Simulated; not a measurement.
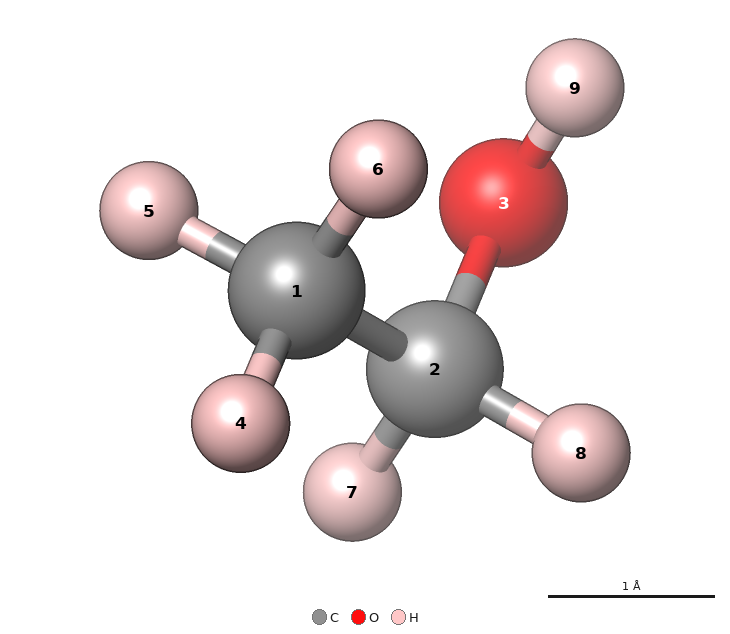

Figure made from data computed with an electronic-structure code.

Orthographic view. Distant atoms are faded towards the background colour. Geometry: relaxed with PBE0-D4/def2-TZVP with one coordinate held away from its value at the minimum.

Give the geometry as a Z-matrix, atoms in numerical order, with these reference atoms: 2 to 1; 3 to 2, 1; 4 to 1, 2, 3; 5 to 1, 4, 2; 6 to 1, 5, 4; 7 to 2, 1, 5; 8 to 2, 7, 3; 9 to 3, 2, 7.

```
C  
C    1   1.392
O    2   1.423   1   113.5
H    1   1.095   2   111.8   3   177.4
H    1   1.095   4   107.1   2   123.2
H    1   1.098   5   106.8   4  -113.3
H    2   1.095   1   111.9   5   -60.5
H    2   1.102   7   105.6   3  -115.3
H    3   0.961   2   107.9   7   178.8
```

The run behind this (9 atoms in its input) took 12 s of wall time on 2 threads (processor not recorded). The program was a development build.
